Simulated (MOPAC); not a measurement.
# PM6-D3H4 run of C2H2S (ethenethione)

Aim: the adiabatic ionisation energy of C2H2S (ethenethione) at PM6-D3H4, from 2 runs. 

The results are computed with MOPAC 23.2.5.

18 further runs of the same task are left out: 18 set aside as unsound or not needed.

**1. Starting point**

C2H2S has 5 atoms, charge 0, and is taken as a singlet. As SMILES, `C=C=S`. All atoms were displaced at random from a relaxed shape. The run starts from this shape.

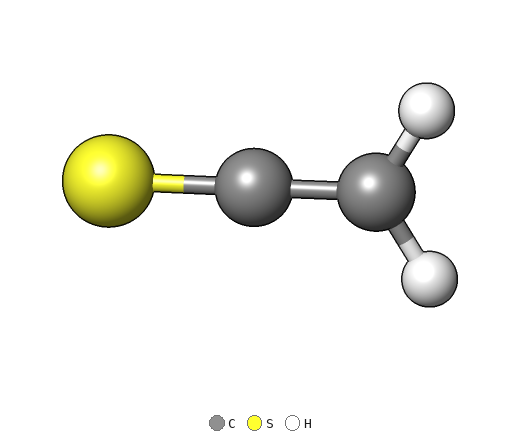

Viewed from a chosen angle; carbon grey, sulfur yellow, hydrogen white.

**2. A structure relaxation at PM6-D3H4**

run.mop reads:

```
pm6-d3h4 charge=0 mullik cycles=300 gnorm=0.02 disp gradients aux(precision=6) threads=1
C2H2S
C=C=S
C 0.549983 1 -0.237014 1 0.108320 1
C -0.625309 1 0.277803 1 -0.111348 1
S -2.008107 1 0.920018 1 -0.368054 1
H 1.385443 1 0.023634 1 -0.505447 1
H 0.695852 1 -0.969567 1 0.911348 1
```

On the command line:

```console
mopac run.mop
```

run.out:

```text
MOPAC v23.2.5
PM6-D3H4 CALCULATION RESULTS
[...]
 *  GNORM      - EXIT WHEN GRADIENT NORM DROPS BELOW 0.020
[...]
           Empirical Formula: C2 H2 S  =     5 atoms
      MOLECULAR POINT GROUP   :   C2v
[...]
 CYCLE:     1 TIME:   0.008 TIME LEFT:  2.00D  GRAD.:   224.101 HEAT:  50.75308
[...]
 CYCLE:    29 TIME:   0.008 TIME LEFT:  2.00D  GRAD.:     0.031 HEAT:  48.67383
[...]
     SCF FIELD WAS ACHIEVED
[...]
     *    WARNING - An energy term is incorrect or missing!
     *    FINAL HEAT OF FORMATION     =     48.67383 KCAL/MOL
     *    SUM OF CONTRIBUTIONS TO HoF =     48.55988 KCAL/MOL
     *                     DIFFERENCE =      0.11395 KCAL/MOL
          TOTAL ENERGY            =       -444.80540 EV
          ELECTRONIC ENERGY       =      -1066.53109 EV
          CORE-CORE REPULSION     =        621.72569 EV
          COSMO AREA              =         93.01 SQUARE ANGSTROMS
          COSMO VOLUME            =         75.76 CUBIC ANGSTROMS
          GRADIENT NORM           =          0.03111          =       0.01391 PER ATOM
          IONIZATION POTENTIAL    =          8.887476 EV
          HOMO LUMO ENERGIES (EV) =         -8.887 -0.929
          NO. OF FILLED LEVELS    =          8
          MOLECULAR WEIGHT        =         58.0978         POINT GROUP:  C2v
[...]
                             CARTESIAN COORDINATES
   1    C        0.547165350    -0.243567951     0.107824065
   2    C       -0.638933466     0.294832933    -0.112665361
   3    S       -2.007142199     0.915885777    -0.367371343
   4    H        1.417940858     0.008469787    -0.496521125
   5    H        0.714672237    -0.967261307     0.904831636
           Empirical Formula: C2 H2 S  =     5 atoms
      MOLECULAR POINT GROUP   :   C2v
[...]
              NET ATOMIC CHARGES AND DIPOLE CONTRIBUTIONS
  ATOM NO.   TYPE          CHARGE      No. of ELECS.   s-Pop       p-Pop       d-Pop
    1          C          -0.509928        4.5099     1.11016     3.39977
    2          C           0.221980        3.7780     1.16431     2.61371
    3          S          -0.127423        6.1274     1.94937     4.02902     0.14904
    4          H           0.207685        0.7923     0.79232
    5          H           0.207686        0.7923     0.79231
 DIPOLE           X         Y         Z       TOTAL
 POINT-CHG.     1.334    -0.606     0.248     1.486
 HYBRID        -0.880     0.400    -0.164     0.981
 SUM            0.454    -0.207     0.084     0.506
[...]
 * JOB ENDED NORMALLY *
[...]
```

Wall time 0.1 s (1 thread of Arm Neoverse N1, shared host).

The path in brief:

```
step  energy from the first frame kept (eV)  largest force (eV/Å)
   0                                 0.0000                7.4930
   2                                -0.0785                1.8248
   4                                -0.0876                0.2091
   6                                -0.0899                0.1489
   8                                -0.0902                0.0091
  10                                -0.0902                0.0038
  12                                -0.0902                0.0074
  14                                -0.0902                0.0019
  16                                -0.0902                0.0023
  18                                -0.0902                0.0012
  20                                -0.0902                0.0011
  22                                -0.0902                0.0011
  24                                -0.0902                0.0013
  26                                -0.0902                0.0011
  28                                -0.0902                0.0011
```

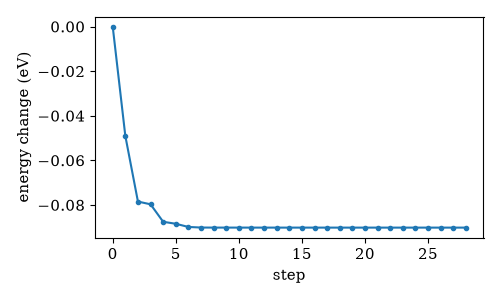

Energy along the run.

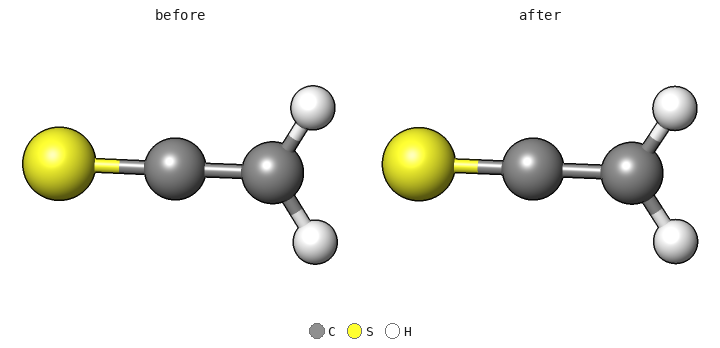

Before and after, at one scale.

After the run. Bond lengths: C1–C2 1.321 Å, C2–S3 1.524 Å, C1–H4 1.089 Å, C1–H5 1.090 Å. Angles: C1–C2–S3 180.0°, C2–C1–H4 122.1°, C2–C1–H5 122.1°, H4–C1–H5 115.9°.

**3. The doublet cation: a geometry optimisation at PM6-D3H4**

job.mop reads:

```
PM6-D3H4 CYCLES=300 CHARGE=1 UHF DISP DOUBLET GNORM=0.05 AUX(PRECISION=6) THREADS=1
C2H2S optimise

C      0.547165 +1    -0.243568 +1     0.107824 +1
C     -0.638933 +1     0.294833 +1    -0.112665 +1
S     -2.007142 +1     0.915886 +1    -0.367371 +1
H      1.417941 +1     0.008470 +1    -0.496521 +1
H      0.714672 +1    -0.967261 +1     0.904832 +1
```

On the command line:

```console
mopac job.mop
```

job.out:

```text
MOPAC v23.2.5
PM6-D3H4 CALCULATION RESULTS
[...]
 *  GNORM      - EXIT WHEN GRADIENT NORM DROPS BELOW 0.050
[...]
           Empirical Formula: C2 H2 S  =     5 atoms
      MOLECULAR POINT GROUP   :   C2v
[...]
 CYCLE:     1 TIME:   0.008 TIME LEFT:  2.00D  GRAD.:   124.469 HEAT:  243.2298
[...]
 CYCLE:    18 TIME:   0.000 TIME LEFT:  2.00D  GRAD.:     0.049 HEAT:  241.1931
[...]
     SCF FIELD WAS ACHIEVED
[...]
                              SUM =        241.19315 KCAL/MOL = FINAL HEAT OF FORMATION
          TOTAL ENERGY            =       -436.44367 EV
          ELECTRONIC ENERGY       =      -1060.57612 EV
          CORE-CORE REPULSION     =        624.13245 EV
          COSMO AREA              =         92.47 SQUARE ANGSTROMS
          COSMO VOLUME            =         75.29 CUBIC ANGSTROMS
          GRADIENT NORM           =          0.04897          =       0.02190 PER ATOM
          IONIZATION POTENTIAL    =         15.341463 EV
          ALPHA SOMO LUMO (EV)    =        -15.341 -6.898
          BETA  SOMO LUMO (EV)    =        -17.118 -7.825
          NO. OF ALPHA ELECTRONS  =          8
          NO. OF BETA  ELECTRONS  =          7
          MOLECULAR WEIGHT        =         58.0978         POINT GROUP:  C2v
[...]
                             CARTESIAN COORDINATES
   1    C        0.540998244    -0.240827015     0.106765784
   2    C       -0.667315386     0.307457577    -0.117816969
   3    S       -1.984663391     0.905831512    -0.363319857
   4    H        1.420703068     0.019731255    -0.510746952
   5    H        0.704398751    -0.974858886     0.917647881
           Empirical Formula: C2 H2 S  =     5 atoms
      MOLECULAR POINT GROUP   :   C2v
[...]
              NET ATOMIC CHARGES AND DIPOLE CONTRIBUTIONS
  ATOM NO.   TYPE          CHARGE      No. of ELECS.   s-Pop       p-Pop       d-Pop
    1          C          -0.079579        4.0796     1.15453     2.92505
    2          C          -0.076482        4.0765     1.16985     2.90663
    3          S           0.703928        5.2961     1.92501     3.16453     0.20653
    4          H           0.226056        0.7739     0.77394
    5          H           0.226078        0.7739     0.77392
 DIPOLE           X         Y         Z       TOTAL
 POINT-CHG.     0.844    -0.383     0.156     0.940
 HYBRID        -1.041     0.473    -0.194     1.160
 SUM           -0.197     0.090    -0.038     0.220
[...]
                    (S**2)  =    0.851939
[...]
 * JOB ENDED NORMALLY *
[...]
```

Wall time 0.1 s (1 thread of Arm Neoverse N1, shared host).

Steps, from the record of the run:

```
step  energy from the first frame kept (eV)  largest force (eV/Å)
   0                                 0.0000                4.5439
   1                                -0.0600                1.6417
   2                                -0.0684                0.9594
   3                                -0.0818                0.6036
   4                                -0.0875                0.1975
   5                                -0.0881                0.0656
   6                                -0.0882                0.0331
   7                                -0.0881                0.1007
   8                                -0.0883                0.0176
   9                                -0.0883                0.0092
  10                                -0.0883                0.0049
  11                                -0.0883                0.0043
  12                                -0.0883                0.0036
  13                                -0.0883                0.0020
  14                                -0.0883                0.0018
  15                                -0.0883                0.0046
  16                                -0.0883                0.0022
  17                                -0.0883                0.0017
```

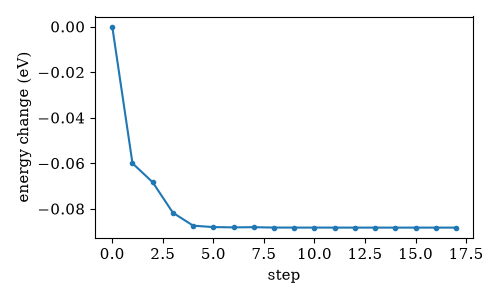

Energy along the run.

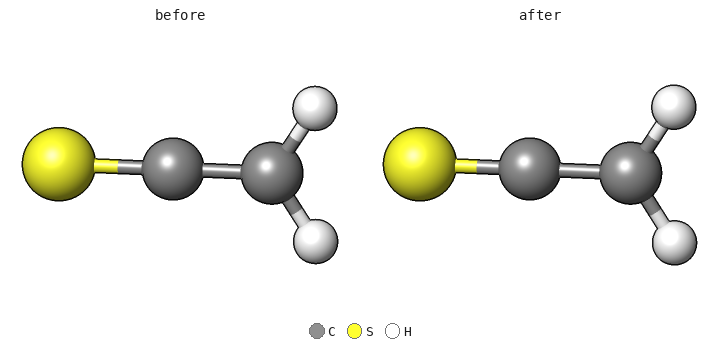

Before and after, at one scale.

After the run. Bond lengths: C1–C2 1.346 Å, C2–S3 1.468 Å, C1–H4 1.106 Å, C1–H5 1.106 Å. Angles: C1–C2–S3 180.0°, C2–C1–H4 121.7°, C2–C1–H5 121.7°, H4–C1–H5 116.6°.

**4. Results**

Level: PM6-D3H4.

| quantity | value |
| --- | --- |
| run 1, PM6-D3H4: total energy at the end | -16.34630 Eh |
| run 1, PM6-D3H4: dipole moment | 0.51 D |
| run 1, PM6-D3H4: HOMO energy | -8.89 eV |
| run 1, PM6-D3H4: LUMO energy | -0.93 eV |
| run 1, PM6-D3H4: HOMO–LUMO gap | 7.96 eV |
| run 1, PM6-D3H4: dispersion energy | -0.80 kJ/mol |
| run 1, PM6-D3H4: heat of formation | 48.7 kcal/mol |
| doublet cation: total energy at the end | -16.03901 Eh |
| doublet cation: HOMO energy (over α and β) | -15.34 eV |
| doublet cation: LUMO energy (over α and β) | -7.83 eV |
| doublet cation: dispersion energy | -0.81 kJ/mol |
| doublet cation: heat of formation | 241.2 kcal/mol |
| doublet cation: ⟨S²⟩ | 0.852 |
| adiabatic ionisation energy (to the doublet cation, no zero-point term) | 8.348 eV |

What this shows: The adiabatic ionisation energy (to the doublet cation, no zero-point term) is 8.35 eV (193 kcal/mol). The optimisation (run 1, PM6-D3H4) took 28 steps and changed the energy by -0.090 eV. ⟨S²⟩ (doublet cation) is 0.85 where a pure doublet has 0.75: the reference is spin-contaminated. The optimisation (doublet cation) took 17 steps and changed the energy by -0.088 eV.
